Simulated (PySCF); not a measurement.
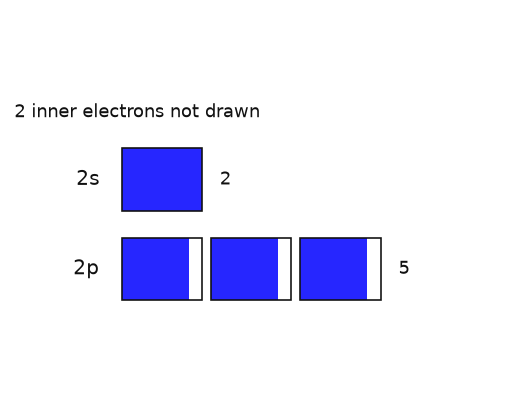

*The outer shells of the nominal configuration: a box for each of the 2l + 1 orbitals, shaded by the share of the shell that is filled, with the electron count at the right.*

## Ne⁺: atomic calculation

System: Ne⁺, configuration 1s2 2s2 2p5, multiplicity 2.
Method: unrestricted LDA, cc-pVTZ, non-relativistic, point nucleus (PySCF).

### Input
```python
from pyscf import gto, scf, dft, mp, cc
import basis_set_exchange as bse
mol = gto.M(atom="Ne 0 0 0", charge=1, spin=1, symmetry="D2h",
            basis=gto.basis.parse(bse.get_basis("cc-pVTZ", elements=["Ne"], fmt="nwchem", header=False)))
mf = dft.UKS(mol, xc="LDA,VWN")
mf.irrep_nelec = {'Ag': (2, 2), 'B1u': (1, 1), 'B2u': (1, 1), 'B3u': (1, 0)}
mf.kernel()
```

The script is an equivalent of what the driver set up; the driver computed the properties (radii, ⟨L²⟩, response) afterwards. It also set what the script leaves out: max_cycle = 2, guess = 1e. It held the occupations shell by shell, which the script's counts by irreducible representation don't always enforce.

The run was one of a batch that the task file lists, launched with:
```bash
OMP_NUM_THREADS=1 python <driver script> TASK.json OUT
```

### The program's output (extracts)
```
damping factor = 0
level_shift factor = 0
DIIS = <class 'pyscf.scf.diis.CDIIS'>
diis_start_cycle = 1
diis_space = 10
diis_damp = 0
SCF conv_tol = 1e-09
SCF conv_tol_grad = None
number electrons alpha = 5  beta = 4
irrep_nelec {'Ag': (2, 2), 'B1g': (0, 0), 'B2g': (0, 0), 'B3g': (0, 0), 'Au': (0, 0), 'B1u': (1, 1), 'B2u': (1, 1), 'B3u': (1, 0)}
XC functionals = LDA,VWN
    P. A. M. Dirac.,  Math. Proc. Cambridge Philos. Soc. 26, 376 (1930)
    F. Bloch.,  Z. Phys. 57, 545 (1929)
    S. H. Vosko, L. Wilk, and M. Nusair.,  Can. J. Phys. 58, 1200 (1980)
alpha HOMO (B1u) = -0.100990045801474  LUMO (B3u) = 1.13528627236428

WARN: HOMO -0.0877834986694168 >= LUMO -0.102134337973212

cycle= 1 E= -121.36036414665  delta_E= -4.51  |g|= 4.49  |ddm|= 15.2
alpha HOMO (B1u) = -3.39419225261999  LUMO (B3u) = -0.306904660398843
  HOMO = -3.35865660429  LUMO = -3.34627235411  gap/eV = 0.33699
cycle= 2 E= -124.987791597227  delta_E= -3.63  |g|=  3.9  |ddm|= 7.51
SCF not converged.
SCF energy = -124.987791597227 after 2 cycles  <S^2> = 0.75009447  2S+1 = 2.0000945
```

### What the run reported

- outcome: not converged
- total energy: −124.987792 hartree
- kinetic energy: 148.827947 hartree
- ⟨S²⟩: 0.750
- ⟨L²⟩: 2.00
- SCF iterations: 2
- hardware: 1 thread of Arm Neoverse N1, 77 GiB of memory available, shared host

### What went wrong

The input is odd on purpose: too few SCF iterations. The run did not meet its convergence test in 2 iterations, so its last values are not results.

The PySCF run behind this lasted 0.07 s of wall time on one thread of Arm Neoverse N1. The machine was shared, so the time is rough. Work shared with other runs, such as the integrals, isn't counted.
